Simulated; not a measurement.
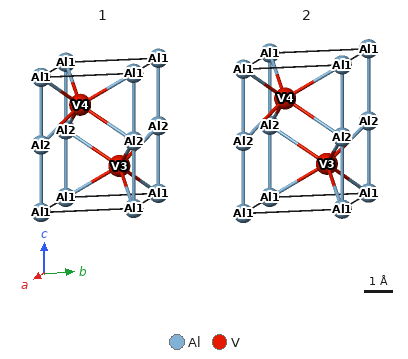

Two geometries of solid AlV (built on the nickel arsenide_194 type) (coarse preliminary run), drawn at one scale. One is the start of a relaxation, the other its converged end. The picture is a ball-and-stick view of the cell of the calculation, seen slightly off an axis.

These are results of DFT PBE, scalar-relativistic, plane waves, PAW, not measurements. Set-up: plane-wave cutoff 420 eV; k-point mesh 6 × 6 × 4; occupations gaussian; smearing width 0.1 eV; no spin polarisation; cell and atoms relaxed; force threshold 0.04 eV/Å; at most 70 steps.

### Which geometry has the lower energy?

Structure 2 is the relaxed one. Case: nickel arsenide type (P6_3/mmc, No. 194). No atom moves by more than 0.005 Å relative to the cell. Cell: a = b 3.519 → 3.753 Å (+6.7 %), c 5.027 → 5.368 Å (+6.8 %). Volume +21.5 %. Near-neighbour distances that change, for instance: Al1–Al2 2.514 → 2.684 Å, Al1–V3 2.389 → 2.549 Å. The space group stays P6_3/mmc (No. 194). After 3 accepted moves (4 points after the start) the energy has fallen by 232 meV per atom. All forces vanish by symmetry, so only the cell relaxes. The pressure goes from 29.82 to 0.24 GPa. At 1 point the geometry stayed and the basis and grid were re-selected for the new cell (energy shift of 3.6 meV per atom at most each time). Cost: 14 s on 1 thread of Arm Neoverse N1, with other jobs on the host, peak memory 0.33 GiB.
